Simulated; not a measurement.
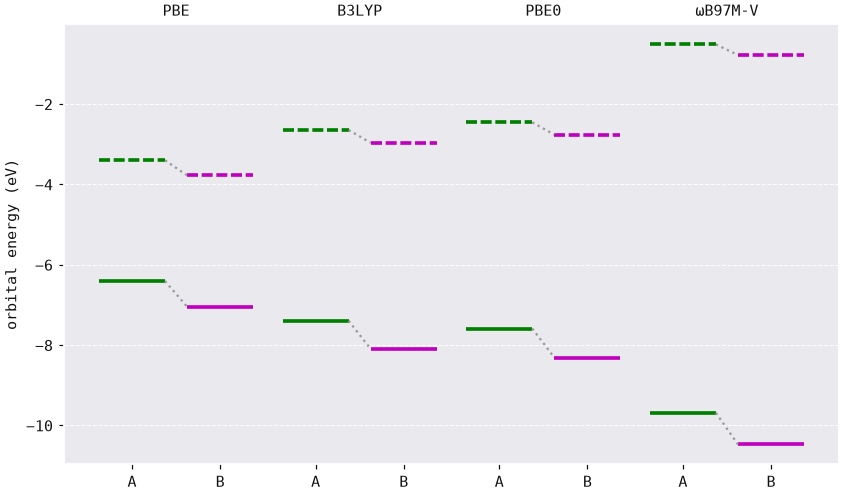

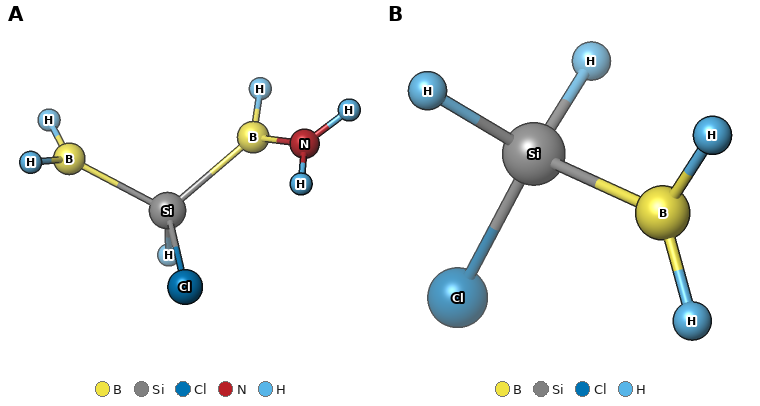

One change: A, B₂SiNH₆Cl (SMILES B[Si@H](Cl)BN), becomes B, BSiH₄Cl (SMILES B[SiH2]Cl). BNH₃ (bound through B) on Si is replaced by H. HOMO (solid) and LUMO (dashed) computed in def2-TZVPP at PBE0-D4/def2-TZVP geometries, both minima by their frequencies, gas phase.

What does the change do to HOMO and LUMO?

Answer. PBE: the HOMO falls by 0.64 eV, the LUMO falls by 0.37 eV, and the separation goes from 3.01 to 3.27 eV. B3LYP: the HOMO falls by 0.71 eV, the LUMO falls by 0.32 eV, and the separation goes from 4.75 to 5.13 eV. PBE0: the HOMO falls by 0.72 eV, the LUMO falls by 0.31 eV, and the separation goes from 5.13 to 5.55 eV. ωB97M-V: the HOMO falls by 0.79 eV, the LUMO falls by 0.26 eV, and the separation goes from 9.17 to 9.69 eV.

Do the functionals agree on the effect?

Answer. They agree on the direction for both levels; the HOMO shift lies between −0.79 and −0.64 eV and the LUMO shift between −0.37 and −0.26 eV, while the separations themselves differ by up to 6.4 eV between functionals.

Known limits of this run: one conformer of each flexible molecule.
